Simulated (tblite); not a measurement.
Geometry relaxation of C$_{3}$H$_{9}$OSi (part 1 of 2)

System: C$_{3}$H$_{9}$OSi, multiplicity 2, SMILES [CH2]O[SiH2]CC.
Method: GFN2-xTB geometry optimisation, gas phase (tblite 0.8.0).

It belongs to a series of runs on one base structure; here: H removed from sp3 C.

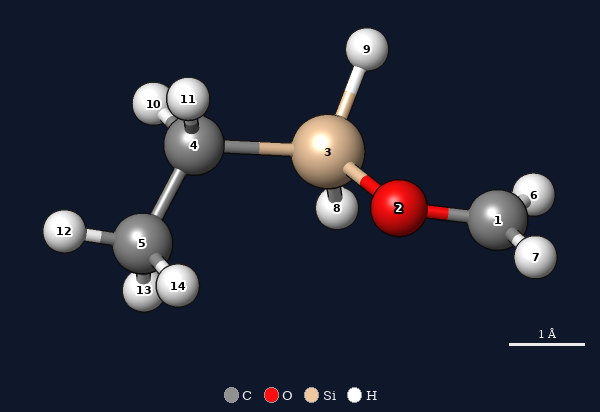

The structure as given in the input (ball-and-stick view, seen at a tilt; atoms are numbered from 1 in the order of the input). Bond lengths as drawn: C–C 1.51 Å, C–H 1.08 to 1.10 Å, C–O 1.34 Å, C–Si 1.86 Å, H–Si 1.49 Å and O–Si 1.67 Å.

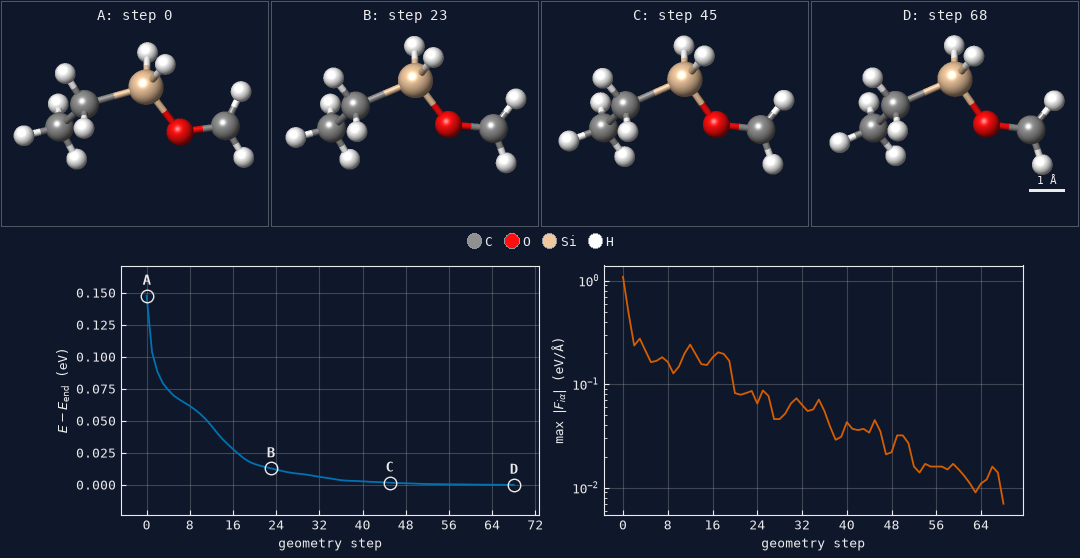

Frames of the relaxation (ball-and-stick view, seen at a tilt) above the curves, on which the letters mark them (steps are counted from 0).

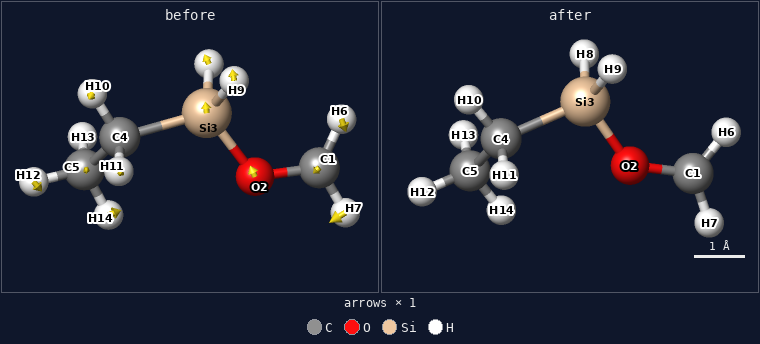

Before (left) and after (right) the relaxation, at one scale (ball-and-stick view, seen at a tilt). The yellow arrows give the displacements, at true length. The atom that moves furthest after the best rigid fit is H7 (0.39 Å). By element the largest moves are H 0.39 Å, O 0.25 Å, Si 0.23 Å, C 0.17 Å. Among the contacts that change: O2–Si3 1.674 → 1.633 Å, Si3–C4 1.859 → 1.895 Å, Si3–H8 1.486 → 1.469 Å, C4–C5 1.510 → 1.526 Å. Among the angles that change: C1–O2–Si3 121.0° → 133.7°, O2–Si3–C4 113.0° → 103.2°, C4–Si3–H8 109.2° → 112.3°. After 68 geometry steps the energy has fallen by 0.148 eV. The largest force component goes from 1.1 to 0.007 eV/Å. (Atoms are counted from 1 in the order of the input.)

These pictures come from the run below.

Input:
```
{"job": {"kind": "relax", "xc": "GFN2-xTB", "basis": "xTB"}, "charge": 0, "multiplicity": 2}
C     -2.671100     0.758100     0.579000
O     -1.337800     0.610700     0.637500
Si    -0.578300    -0.680100    -0.110300
C      1.268900    -0.658500     0.100200
C      1.988400     0.559400    -0.427600
H     -3.292000     0.058200     0.031600
H     -3.044500     1.628800     1.106600
H     -0.904800    -0.630100    -1.559000
H     -1.134500    -1.949100     0.427000
H      1.678300    -1.559000    -0.372000
H      1.490300    -0.760900     1.175900
H      3.063400     0.470500    -0.259700
H      1.825300     0.674500    -1.503100
H      1.647600     1.477100     0.052100
```

The first line tells a small driver script what to run in tblite; the rest is the geometry in Å.

Run as:
```bash
OMP_NUM_THREADS=1 python <driver script> task.json out
```

Output:
```
step      E/eV     max force
  0    -456.12240    1.125
  1    -456.16644    0.605
  2    -456.18180    0.332
  3    -456.19063    0.351
  4    -456.19594    0.221
  5    -456.20034    0.170
  6    -456.20331    0.171
  7    -456.20593    0.183
  8    -456.20853    0.166
  9    -456.21151    0.157
 10    -456.21497    0.174
 11    -456.21908    0.217
 12    -456.22397    0.256
 13    -456.22927    0.200
 14    -456.23413    0.161
 15    -456.23831    0.161
 16    -456.24213    0.185
 17    -456.24587    0.209
 18    -456.24937    0.209
 19    -456.25205    0.179
 20    -456.25386    0.090
 21    -456.25515    0.091
 22    -456.25623    0.092
 23    -456.25725    0.093
 24    -456.25822    0.077
 25    -456.25920    0.089
 26    -456.26014    0.079
 27    -456.26085    0.056
 28    -456.26134    0.057
 29    -456.26180    0.060
 30    -456.26239    0.074
 31    -456.26312    0.076
 32    -456.26385    0.065
 33    -456.26447    0.061
 34    -456.26509    0.075
 35    -456.26582    0.078
 36    -456.26647    0.077
 37    -456.26683    0.051
 38    -456.26702    0.037
 39    -456.26716    0.039
 40    -456.26739    0.045
 41    -456.26764    0.040
 42    -456.26784    0.040
 43    -456.26801    0.046
 44    -456.26821    0.042
 45    -456.26845    0.046
 46    -456.26865    0.036
 47    -456.26879    0.029
 48    -456.26889    0.032
 49    -456.26903    0.036
 50    -456.26920    0.035
 51    -456.26935    0.033
 52    -456.26945    0.023
 53    -456.26951    0.019
 54    -456.26957    0.021
 55    -456.26964    0.018
 56    -456.26970    0.018
 57    -456.26974    0.019
 58    -456.26978    0.018
 59    -456.26982    0.017
 60    -456.26989    0.018
 61    -456.26994    0.015
 62    -456.26998    0.013
 63    -456.27001    0.013
 64    -456.27003    0.013
 65    -456.27006    0.012
 66    -456.27008    0.016
 67    -456.27010    0.015
 68    -456.27011    0.008
```

Trajectory as extended XYZ (Å, eV, eV/Å), 34 of the 69 frames kept, from step=0 to step=68:
```
14
Properties=species:S:1:pos:R:3:forces:R:3 step=0 energy=-456.12240
C    -2.6711    0.7581    0.5790   -0.0700   0.3950   0.2440
O    -1.3378    0.6107    0.6375    0.1890  -0.9290  -0.5490
Si   -0.5783   -0.6801   -0.1103   -1.0870   0.0690  -0.2830
C     1.2689   -0.6585    0.1002    0.5280  -0.2320   0.8260
C     1.9884    0.5594   -0.4276    0.2520   0.3980  -0.3600
H    -3.2920    0.0582    0.0316    0.2480   0.3470   0.2650
H    -3.0445    1.6288    1.1066   -0.0290  -0.3940  -0.2650
H    -0.9048   -0.6301   -1.5590    0.0010   0.0290   0.2370
H    -1.1345   -1.9491    0.4270    0.0810   0.2680  -0.0440
H     1.6783   -1.5590   -0.3720   -0.1350   0.1730   0.0470
H     1.4903   -0.7609    1.1759    0.0780   0.0160  -0.2780
H     3.0634    0.4705   -0.2597   -0.0480   0.0390  -0.0210
H     1.8253    0.6745   -1.5031    0.0220  -0.0530   0.1420
H     1.6476    1.4771    0.0521   -0.0310  -0.1260   0.0390
14
Properties=species:S:1:pos:R:3:forces:R:3 step=2 energy=-456.18180
C    -2.6676    0.7651    0.5838    0.1000   0.0110   0.0120
O    -1.3382    0.5850    0.6218   -0.0710  -0.2360  -0.1430
Si   -0.6019   -0.6822   -0.1201    0.1600  -0.2340  -0.1730
C     1.2771   -0.6606    0.1170   -0.1810   0.1450  -0.0500
C     1.9945    0.5672   -0.4337   -0.0260  -0.0570   0.0760
H    -3.2845    0.0702    0.0407    0.0220   0.1810   0.1270
H    -3.0467    1.6207    1.1009   -0.0510   0.0230   0.0070
H    -0.9055   -0.6291   -1.5532   -0.0650   0.0170  -0.0730
H    -1.1328   -1.9412    0.4258   -0.0330   0.0440   0.0070
H     1.6743   -1.5542   -0.3703   -0.0750   0.0780   0.0510
H     1.4952   -0.7609    1.1740    0.1680  -0.0050   0.1980
H     3.0636    0.4726   -0.2608    0.0880   0.0710  -0.0320
H     1.8255    0.6727   -1.5014   -0.0110  -0.0360  -0.0440
H     1.6464    1.4741    0.0536   -0.0240  -0.0020   0.0370
14
Properties=species:S:1:pos:R:3:forces:R:3 step=4 energy=-456.19594
C    -2.6610    0.7685    0.5863   -0.0090   0.0110   0.0010
O    -1.3409    0.5634    0.6089    0.0930   0.0040   0.0170
Si   -0.6015   -0.6955   -0.1329    0.1800  -0.1010  -0.0510
C     1.2722   -0.6545    0.1228    0.0180   0.0260   0.0430
C     1.9954    0.5677   -0.4323   -0.0340  -0.0140   0.0370
H    -3.2824    0.0835    0.0501   -0.1660  -0.0030  -0.0180
H    -3.0498    1.6199    1.1000    0.0560   0.0980   0.0710
H    -0.9097   -0.6280   -1.5570   -0.0620  -0.0170  -0.2110
H    -1.1345   -1.9374    0.4260   -0.0670  -0.1280   0.0260
H     1.6684   -1.5478   -0.3666   -0.0460   0.0490   0.0500
H     1.5057   -0.7607    1.1823    0.0470   0.0350   0.0190
H     3.0678    0.4773   -0.2630   -0.0010   0.0460  -0.0210
H     1.8249    0.6700   -1.5024   -0.0080  -0.0290   0.0280
H     1.6447    1.4729    0.0561   -0.0020   0.0230   0.0090
14
Properties=species:S:1:pos:R:3:forces:R:3 step=6 energy=-456.20331
C    -2.6569    0.7710    0.5877   -0.0260  -0.0050  -0.0110
O    -1.3376    0.5497    0.6014    0.0230   0.0310   0.0110
Si   -0.5937   -0.7091   -0.1444   -0.1160   0.0350  -0.0130
C     1.2718   -0.6496    0.1300    0.1010  -0.0340   0.0520
C     1.9947    0.5681   -0.4296    0.0130   0.0570  -0.0030
H    -3.2913    0.0923    0.0553   -0.1130   0.0130  -0.0010
H    -3.0469    1.6249    1.1036    0.1680   0.0120   0.0300
H    -0.9158   -0.6288   -1.5718    0.0020  -0.0540  -0.0850
H    -1.1394   -1.9431    0.4273   -0.0170  -0.1070  -0.0290
H     1.6625   -1.5413   -0.3613    0.0460  -0.0370   0.0200
H     1.5148   -0.7581    1.1883   -0.0170   0.0470  -0.0110
H     3.0697    0.4832   -0.2656   -0.0460   0.0240  -0.0010
H     1.8239    0.6664   -1.5008   -0.0220  -0.0170   0.0510
H     1.6436    1.4737    0.0581    0.0040   0.0350  -0.0090
14
Properties=species:S:1:pos:R:3:forces:R:3 step=8 energy=-456.20853
C    -2.6554    0.7717    0.5875   -0.0060  -0.0060  -0.0100
O    -1.3351    0.5431    0.5970   -0.0850  -0.0260  -0.0510
Si   -0.5937   -0.7173   -0.1533   -0.1170   0.0240   0.0070
C     1.2759   -0.6478    0.1365   -0.0580  -0.0250  -0.0360
C     1.9942    0.5714   -0.4269   -0.0100   0.0160   0.0080
H    -3.3059    0.0999    0.0592    0.0010   0.0670   0.0480
H    -3.0320    1.6301    1.1088    0.1640  -0.0280   0.0030
H    -0.9198   -0.6336   -1.5884    0.0500  -0.0690   0.0730
H    -1.1440   -1.9548    0.4255    0.0380   0.0020  -0.0970
H     1.6623   -1.5397   -0.3559    0.1020  -0.0530   0.0200
H     1.5203   -0.7529    1.1933   -0.0380   0.0320   0.0230
H     3.0685    0.4894   -0.2674    0.0050   0.0180   0.0210
H     1.8213    0.6627   -1.4966   -0.0370   0.0080  -0.0020
H     1.6429    1.4774    0.0589   -0.0080   0.0410  -0.0070
14
Properties=species:S:1:pos:R:3:forces:R:3 step=10 energy=-456.21497
C    -2.6546    0.7724    0.5866    0.0130   0.0240   0.0120
O    -1.3377    0.5335    0.5880   -0.0670  -0.0820  -0.0880
Si   -0.6008   -0.7262   -0.1635    0.0960  -0.0590   0.0140
C     1.2766   -0.6479    0.1420   -0.1340   0.0070  -0.0730
C     1.9920    0.5763   -0.4228   -0.0570  -0.0550   0.0090
H    -3.3257    0.1139    0.0672    0.0450   0.0570   0.0470
H    -2.9994    1.6356    1.1166    0.0480   0.0380   0.0320
H    -0.9208   -0.6459   -1.6042    0.0640  -0.0660   0.1480
H    -1.1470   -1.9704    0.4149    0.0550   0.0660  -0.1250
H     1.6705   -1.5414   -0.3468    0.0750   0.0220   0.0520
H     1.5229   -0.7434    1.2003   -0.0920   0.0060  -0.0090
H     3.0670    0.4987   -0.2679    0.0080   0.0030   0.0340
H     1.8148    0.6590   -1.4914   -0.0320   0.0410  -0.0450
H     1.6415    1.4854    0.0592   -0.0230  -0.0010  -0.0080
14
Properties=species:S:1:pos:R:3:forces:R:3 step=12 energy=-456.22397
C    -2.6526    0.7767    0.5870    0.0260   0.0720   0.0430
O    -1.3450    0.5112    0.5668    0.0510  -0.0570  -0.0470
Si   -0.6056   -0.7434   -0.1777    0.2410  -0.0850   0.0120
C     1.2707   -0.6481    0.1468    0.0200   0.0390  -0.0240
C     1.9849    0.5806   -0.4176   -0.0510  -0.0370  -0.0360
H    -3.3515    0.1391    0.0828    0.0130   0.0130   0.0140
H    -2.9477    1.6468    1.1307   -0.0810   0.1040   0.0600
H    -0.9167   -0.6697   -1.6157    0.0560  -0.0530   0.0600
H    -1.1468   -1.9888    0.3890    0.0250  -0.0110  -0.0750
H     1.6881   -1.5415   -0.3288   -0.0020   0.0900   0.0630
H     1.5180   -0.7288    1.2083   -0.1650  -0.0160  -0.0480
H     3.0636    0.5122   -0.2657   -0.0810  -0.0380   0.0270
H     1.8028    0.6570   -1.4864   -0.0040   0.0600  -0.0350
H     1.6372    1.4960    0.0588   -0.0480  -0.0810  -0.0140
14
Properties=species:S:1:pos:R:3:forces:R:3 step=14 energy=-456.23413
C    -2.6476    0.7875    0.5909    0.0570   0.0640   0.0390
O    -1.3514    0.4797    0.5372    0.0880   0.0360   0.0410
Si   -0.5973   -0.7690   -0.1937    0.0660   0.0010   0.0080
C     1.2658   -0.6457    0.1508    0.1540   0.0330   0.0330
C     1.9733    0.5842   -0.4147    0.0010   0.0460  -0.0680
H    -3.3795    0.1721    0.1039    0.0280   0.0440   0.0360
H    -2.8915    1.6661    1.1508   -0.1070   0.0310   0.0080
H    -0.9066   -0.7025   -1.6238    0.0580  -0.0370  -0.1120
H    -1.1439   -2.0116    0.3519    0.0020  -0.1480   0.0160
H     1.7101   -1.5357   -0.3031   -0.0200   0.0400   0.0110
H     1.4989   -0.7125    1.2151   -0.1560  -0.0060   0.0140
H     3.0533    0.5251   -0.2610   -0.1020  -0.0670   0.0010
H     1.7882    0.6595   -1.4836    0.0240   0.0500  -0.0290
H     1.6276    1.5024    0.0575   -0.0940  -0.0870   0.0040
14
Properties=species:S:1:pos:R:3:forces:R:3 step=16 energy=-456.24213
C    -2.6395    0.7993    0.5963    0.0700   0.0140   0.0080
O    -1.3510    0.4612    0.5200    0.0600   0.0730   0.0800
Si   -0.5858   -0.7866   -0.2029   -0.1810   0.0210  -0.0300
C     1.2691   -0.6417    0.1529   -0.0120  -0.0230   0.0210
C     1.9644    0.5882   -0.4174    0.0070   0.0430  -0.0160
H    -3.3934    0.1979    0.1214    0.0730   0.0690   0.0560
H    -2.8623    1.6814    1.1649   -0.0470  -0.0470  -0.0390
H    -0.8936   -0.7280   -1.6335    0.0720  -0.0220  -0.1280
H    -1.1400   -2.0354    0.3262    0.0370  -0.1120   0.0360
H     1.7253   -1.5294   -0.2849    0.0330  -0.0490  -0.0300
H     1.4728   -0.7022    1.2211   -0.0450   0.0330   0.0780
H     3.0400    0.5284   -0.2570    0.0180  -0.0230  -0.0230
H     1.7798    0.6660   -1.4855    0.0250   0.0220  -0.0380
H     1.6135    1.5005    0.0568   -0.1080   0.0010   0.0250
14
Properties=species:S:1:pos:R:3:forces:R:3 step=19 energy=-456.25205
C    -2.6209    0.8157    0.6040    0.0400  -0.0010  -0.0040
O    -1.3416    0.4481    0.5098    0.0090  -0.0060   0.0270
Si   -0.5908   -0.8080   -0.2192   -0.0470  -0.0300  -0.0430
C     1.2668   -0.6411    0.1569   -0.1680  -0.0460  -0.0420
C     1.9520    0.5956   -0.4203   -0.0580  -0.0670   0.0650
H    -3.4017    0.2362    0.1484    0.0840  -0.0150   0.0010
H    -2.8314    1.6961    1.1785    0.0380  -0.0050  -0.0020
H    -0.8686   -0.7618   -1.6618    0.0400   0.0090  -0.0050
H    -1.1300   -2.0771    0.2990    0.0500   0.0540   0.0050
H     1.7470   -1.5265   -0.2645   -0.0220  -0.0030   0.0380
H     1.4363   -0.6841    1.2353    0.0360   0.0460  -0.0570
H     3.0265    0.5318   -0.2555    0.0170   0.0680  -0.0140
H     1.7728    0.6761   -1.4911    0.0080  -0.0200   0.0420
H     1.5830    1.4986    0.0586   -0.0250   0.0150  -0.0100
14
Properties=species:S:1:pos:R:3:forces:R:3 step=21 energy=-456.25515
C    -2.6120    0.8215    0.6063    0.0220   0.0080   0.0000
O    -1.3380    0.4410    0.5064    0.0200  -0.0320   0.0010
Si   -0.5979   -0.8177   -0.2290    0.0600   0.0070  -0.0090
C     1.2565   -0.6439    0.1573    0.0090   0.0160  -0.0160
C     1.9443    0.5951   -0.4170   -0.0360  -0.0190   0.0090
H    -3.4013    0.2498    0.1586    0.0510  -0.0500  -0.0270
H    -2.8142    1.7010    1.1836    0.0480   0.0260   0.0210
H    -0.8581   -0.7737   -1.6736    0.0070   0.0200  -0.0130
H    -1.1240   -2.0892    0.2893    0.0070   0.0300   0.0140
H     1.7531   -1.5260   -0.2542   -0.0750   0.0040   0.0390
H     1.4273   -0.6740    1.2368   -0.0140   0.0120  -0.0710
H     3.0224    0.5387   -0.2558   -0.0790   0.0400   0.0220
H     1.7701    0.6772   -1.4892   -0.0110  -0.0290   0.0470
H     1.5712    1.4998    0.0587   -0.0070  -0.0310  -0.0160
14
Properties=species:S:1:pos:R:3:forces:R:3 step=23 energy=-456.25725
C    -2.6039    0.8263    0.6081    0.0130  -0.0010  -0.0050
O    -1.3345    0.4333    0.5036    0.0280  -0.0100   0.0030
Si   -0.5986   -0.8242   -0.2367    0.0290   0.0270  -0.0030
C     1.2493   -0.6446    0.1561    0.0860   0.0290   0.0200
C     1.9360    0.5936   -0.4144    0.0030   0.0470  -0.0390
H    -3.3967    0.2565    0.1644    0.0280  -0.0360  -0.0210
H    -2.7979    1.7062    1.1888    0.0540   0.0020   0.0060
H    -0.8495   -0.7812   -1.6821   -0.0110   0.0240  -0.0210
H    -1.1188   -2.0955    0.2824   -0.0170   0.0010   0.0180
H     1.7528   -1.5259   -0.2440   -0.0550  -0.0390  -0.0070
H     1.4187   -0.6659    1.2337   -0.0340  -0.0090   0.0200
H     3.0140    0.5462   -0.2540   -0.0530   0.0020   0.0500
H     1.7669    0.6763   -1.4854   -0.0350  -0.0250  -0.0270
H     1.5615    1.4985    0.0577   -0.0370  -0.0120   0.0070
14
Properties=species:S:1:pos:R:3:forces:R:3 step=25 energy=-456.25920
C    -2.5944    0.8305    0.6093    0.0190  -0.0200  -0.0140
O    -1.3281    0.4277    0.5033    0.0230   0.0150   0.0000
Si   -0.5967   -0.8279   -0.2434   -0.0180   0.0020  -0.0070
C     1.2471   -0.6437    0.1551    0.0100  -0.0110   0.0260
C     1.9279    0.5946   -0.4147    0.0100   0.0360  -0.0290
H    -3.3878    0.2589    0.1677    0.0150  -0.0010  -0.0010
H    -2.7812    1.7108    1.1933    0.0460  -0.0320  -0.0170
H    -0.8414   -0.7856   -1.6913   -0.0190   0.0250   0.0110
H    -1.1145   -2.1006    0.2785   -0.0170   0.0210  -0.0010
H     1.7480   -1.5290   -0.2357    0.0040  -0.0430  -0.0340
H     1.4075   -0.6593    1.2321   -0.0100  -0.0140   0.0870
H     3.0026    0.5530   -0.2485    0.0370   0.0010   0.0460
H     1.7619    0.6741   -1.4847   -0.0370  -0.0080  -0.0770
H     1.5485    1.4960    0.0573   -0.0620   0.0290   0.0100
14
Properties=species:S:1:pos:R:3:forces:R:3 step=27 energy=-456.26085
C    -2.5856    0.8318    0.6089    0.0270  -0.0220  -0.0130
O    -1.3206    0.4249    0.5041    0.0200   0.0210  -0.0110
Si   -0.5959   -0.8297   -0.2490   -0.0020  -0.0180   0.0060
C     1.2464   -0.6438    0.1562   -0.0450  -0.0310   0.0140
C     1.9220    0.5974   -0.4166   -0.0090  -0.0240   0.0140
H    -3.3784    0.2584    0.1688    0.0010   0.0190   0.0100
H    -2.7654    1.7118    1.1953    0.0160  -0.0330  -0.0190
H    -0.8373   -0.7853   -1.6981   -0.0240   0.0220   0.0330
H    -1.1127   -2.1017    0.2771   -0.0210   0.0280  -0.0200
H     1.7423   -1.5344   -0.2317    0.0400   0.0150  -0.0120
H     1.3992   -0.6555    1.2354    0.0100  -0.0180   0.0420
H     2.9955    0.5591   -0.2409    0.0370   0.0230   0.0040
H     1.7558    0.6709   -1.4884   -0.0040   0.0070  -0.0170
H     1.5342    1.4955    0.0572   -0.0460   0.0100  -0.0310
14
Properties=species:S:1:pos:R:3:forces:R:3 step=29 energy=-456.26180
C    -2.5798    0.8310    0.6077    0.0180  -0.0030  -0.0040
O    -1.3159    0.4236    0.5025    0.0230   0.0170  -0.0130
Si   -0.5957   -0.8319   -0.2517    0.0200  -0.0030   0.0150
C     1.2447   -0.6455    0.1588    0.0100  -0.0060   0.0060
C     1.9189    0.5979   -0.4167   -0.0160  -0.0280   0.0220
H    -3.3753    0.2599    0.1700    0.0000   0.0090   0.0040
H    -2.7546    1.7102    1.1954   -0.0060  -0.0080  -0.0050
H    -0.8380   -0.7838   -1.6995   -0.0230   0.0170   0.0140
H    -1.1142   -2.1007    0.2747   -0.0340  -0.0070  -0.0120
H     1.7421   -1.5359   -0.2302    0.0350   0.0400   0.0140
H     1.3966   -0.6549    1.2399    0.0050  -0.0230  -0.0240
H     2.9938    0.5643   -0.2367   -0.0340   0.0250  -0.0200
H     1.7520    0.6691   -1.4906    0.0230  -0.0040   0.0520
H     1.5247    1.4962    0.0548   -0.0210  -0.0270  -0.0490
```

The GFN2-xTB geometry optimisation behind this (14 atoms in its input) needed 0.32 s (wall time) on one thread of Arm Neoverse V1, with a peak memory of 0.18 GiB. The host was shared with other jobs, which can slow a run.
